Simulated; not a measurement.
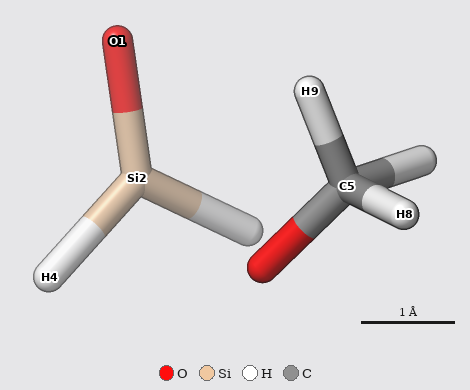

**Figure 1.** The structure as given in the input (stick view, seen at a tilt; atoms are numbered from 1 in the order of the input).

CH5O2Si (charge −1): single-point calculation

System: CH5O2Si, charge −1.
Method: B3LYP/6-311+G**, RKS.

Input file
```yaml
crystal:
  periodic: [false, false, false]
  atoms:
    - {symbol: O, position_ang: [-0.283200, 0.413500, 1.469520]}
    - {symbol: Si, position_ang: [-0.006700, 0.009800, 0.034920]}
    - {symbol: H, position_ang: [0.439900, -1.346000, -0.376180]}
    - {symbol: H, position_ang: [-0.150000, 0.922700, -1.128280]}
    - {symbol: C, position_ang: [-2.846420, -1.686990, -0.031770]}
    - {symbol: O, position_ang: [-2.206710, -0.975070, -0.952700]}
    - {symbol: H, position_ang: [-2.293120, -2.600670, 0.358910]}
    - {symbol: H, position_ang: [-3.847220, -2.122630, -0.351030]}
    - {symbol: H, position_ang: [-3.112780, -1.132350, 0.924700]}
basis:
  gaussian: {orbitals: 6-311+G_st__st_.json}
total_charge: -1
hamiltonian: {xc: {name: B3LYP}}
```

Launch command:
```bash
dft run in.yaml --threads 1 --pin off --max-ram 2610MiB --events-out events.jsonl --progress --plain --runs-dir runs
```

Output
```
Functional definition: B3LYP
  name "B3LYP"
  parameter a0 = 0.2
  parameter ax = 0.72
  parameter ac = 0.81
  exchange = (1 - a0 - ax)*slater_x + ax*b88_x + a0*exact_x
  correlation = (1 - ac)*vwn_rpa_c + ac*lyp_c
1028 factors; their error is unknown
mean field evaluation 1: about -13087.2451 eV, gradient 5.5e1 eV
mean field evaluation 2: about -13013.2289 eV, gradient 1.7e2 eV
mean field evaluation 4: about -13092.8906 eV, gradient 1.1e1 eV
mean field evaluation 8: about -13093.1470 eV, gradient 4.8e-2 eV
mean field evaluation 16: about -13093.1291 eV, gradient 3.0e-5 eV
mean field -13093.12912659 eV, -481.1636205605 hartree, gradient 3.0e-5 eV, S^2 0.000000; 0 other end points of the search recorded, 0 dependent functions left out
reference -13093.12944572 eV, -481.1636322883 hartree; 21, 21 occupied and 106, 106 virtual orbitals, 1028 factors
Total energy: -13093.12944572 eV, -481.1636322883 hartree
```

Results in brief

- outcome: converged
- total energy: −481.163632 hartree
- basis functions: 127
- SCF solution under orbital rotations: stable
- hardware: 1 thread of Intel Xeon @ 2.50GHz (Skylake/Cascade Lake), 189 GiB of memory available, shared host
- wall time: 7.8 s
- peak memory: 0.24 GiB
